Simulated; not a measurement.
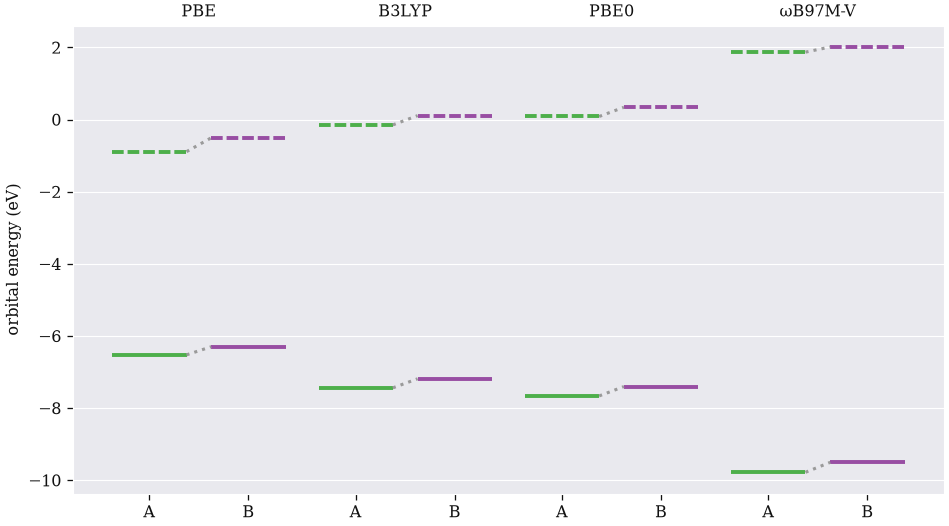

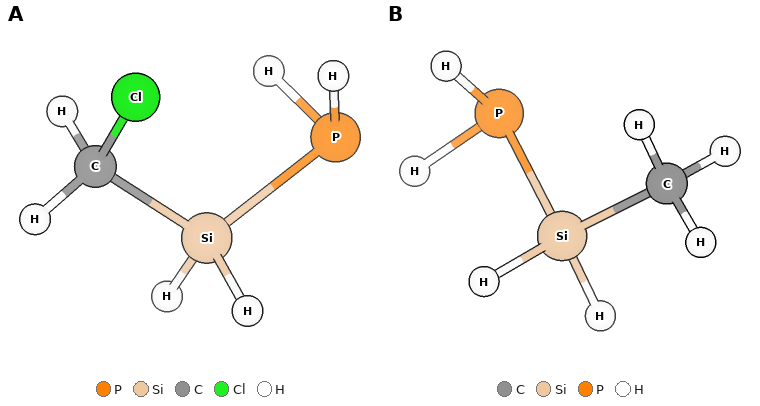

One change: A, CH₆ClPSi (SMILES P[SiH2]CCl), becomes B, CH₇PSi (SMILES C[SiH2]P). Cl on C is replaced by H. HOMO (solid) and LUMO (dashed) computed in def2-TZVPP at PBE0-D4/def2-TZVP geometries, both minima by their frequencies, gas phase. Empty levels above zero depend strongly on the basis.

### What does the change do to HOMO and LUMO?

PBE: the HOMO rises by 0.23 eV, the LUMO rises by 0.38 eV, and the separation goes from 5.63 to 5.79 eV. B3LYP: the HOMO rises by 0.25 eV, the LUMO rises by 0.26 eV, and the separation goes from 7.29 to 7.30 eV. PBE0: the HOMO rises by 0.26 eV, the LUMO rises by 0.26 eV, and the separation goes from 7.75 to 7.74 eV. ωB97M-V: the HOMO rises by 0.28 eV, the LUMO rises by 0.14 eV, and the separation goes from 11.65 to 11.52 eV.

### Do the functionals agree on the effect?

They agree on the direction for both levels; the HOMO shift lies between 0.23 and 0.28 eV and the LUMO shift between 0.14 and 0.38 eV, while the separations themselves differ by up to 6.0 eV between functionals.

Known limits of this run: one conformer of each flexible molecule.
